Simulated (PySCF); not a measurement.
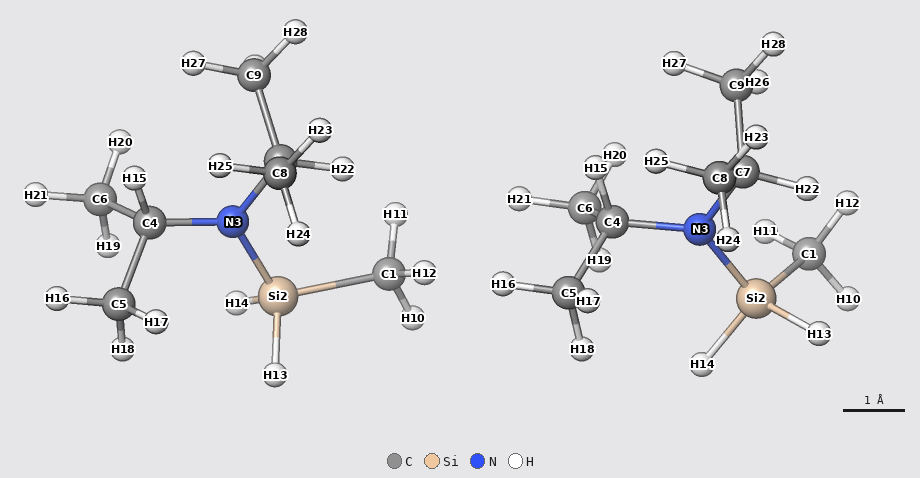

Two geometries of C$_{7}$H$_{19}$NSi, drawn at one scale. One is the start of a relaxation, the other its converged end. The picture is a ball-and-stick view, seen from a free direction.

Method: PBE0-D3(BJ)/def2-SVP geometry optimisation, gas phase in PySCF. 

Which of the two is the end point?

Answer. The right one is the relaxed one. The start comes from GFN2-xTB. Its atoms were then displaced at random by about 0.01 Å. H12 moves most after the best rigid fit: 1.97 Å. Largest moves by element: H 1.97 Å, C 1.14 Å, Si 0.42 Å, N 0.32 Å. Some distances before and after: N3–C4 1.401 → 1.460 Å, C1–H10 1.054 → 1.102 Å, Si2–H13 1.461 → 1.500 Å, C5–H18 1.065 → 1.101 Å. Bond angles that change, for instance: N3–Si2–H13 112.6° → 108.5°, Si2–N3–C7 121.2° → 117.8°, N3–C4–H15 109.9° → 106.7°. Among other motions, groups turn about Si2–N3 by about 65°. The energy falls by 31.9 kJ/mol in 21 geometry steps. The run took 21 min on 1 thread of Arm Neoverse N1 (shared host).
